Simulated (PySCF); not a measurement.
# Run report: C5H11NO, single-point calculation

- system: C5H11NO (pivalamide), SMILES CC(C)(C)C(N)=O
- method: CAM-B3LYP/6-31G*, RKS (PySCF 2.14.0)

A bond length was changed on purpose from its optimised value.

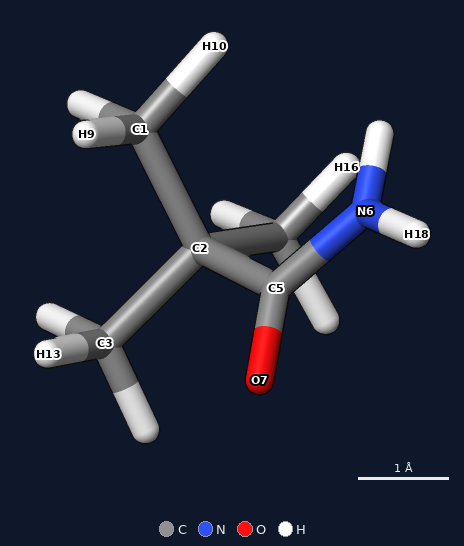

**Figure 1.** The structure (stick view, seen at a tilt; atoms are numbered from 1 in the order of the input).

The input (input.py):
```python
from pyscf import gto, dft

molecule = gto.Mole()
molecule.atom = '''
C    1.021566   0.612894   0.904218
C    0.295676  -0.268626  -0.114512
C    1.311706  -1.107456  -0.876462
C   -0.694084  -1.190256   0.601948
C   -0.458734   0.612794  -1.118842
N   -1.397594   1.438204  -0.590282
O   -0.244254   0.584634  -2.312472
H    1.613286  -0.012666   1.577548
H    1.700166   1.310454   0.407958
H    0.228230   1.282520   1.612750
H    0.822116  -1.738206  -1.619152
H    1.859176  -1.746296  -0.178712
H    2.025266  -0.475156  -1.406042
H   -1.250554  -1.800596  -0.113022
H   -0.152834  -1.863526   1.271758
H   -1.417034  -0.636616   1.206218
H   -1.589354   1.481844   0.392108
H   -1.913144   2.030824  -1.216512
'''
molecule.basis = '6-31g*'
molecule.max_memory = 1860
molecule.verbose = 3
molecule.spin = 0
molecule.build()

myscf = dft.RKS(molecule, xc='cam-b3lyp')
myscf.grids.level = 5
myscf.conv_tol = 1e-10
myscf.kernel()
if not myscf.converged:
    myscf = myscf.newton().run(myscf.mo_coeff, myscf.mo_occ)

e_final = myscf.e_tot
print('E(%s) = %.9f' % ('CAM-B3LYP', e_final))
```

Launch command:
```bash
OMP_NUM_THREADS=1 python input.py
```

Log:
```
converged SCF energy = -326.962798711419
E(CAM-B3LYP) = -326.962798711
```

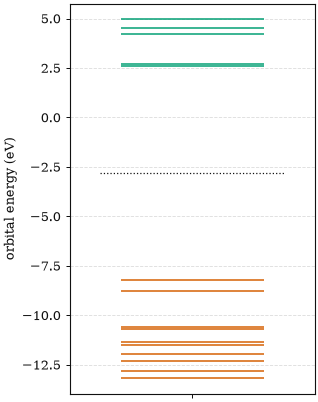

**Figure 2.** Orbital energies near the frontier; the dotted line parts filled from empty levels, and levels within 0.02 eV of each other stand side by side. Highest filled −8.21 eV, lowest empty 2.60 eV, 10.81 eV apart.

Key numbers:

| quantity | value |
| --- | --- |
| outcome | converged |
| total energy | −326.962799 hartree |
| basis functions | 120 |
| HOMO | −8.21 eV |
| LUMO | 2.60 eV |
| dipole moment | 3.38 D |
| hardware | 1 thread of Intel Xeon @ 2.70GHz, 189 GiB of memory available, shared host |
| wall time | 2 min |
| peak memory | 0.7 GiB |
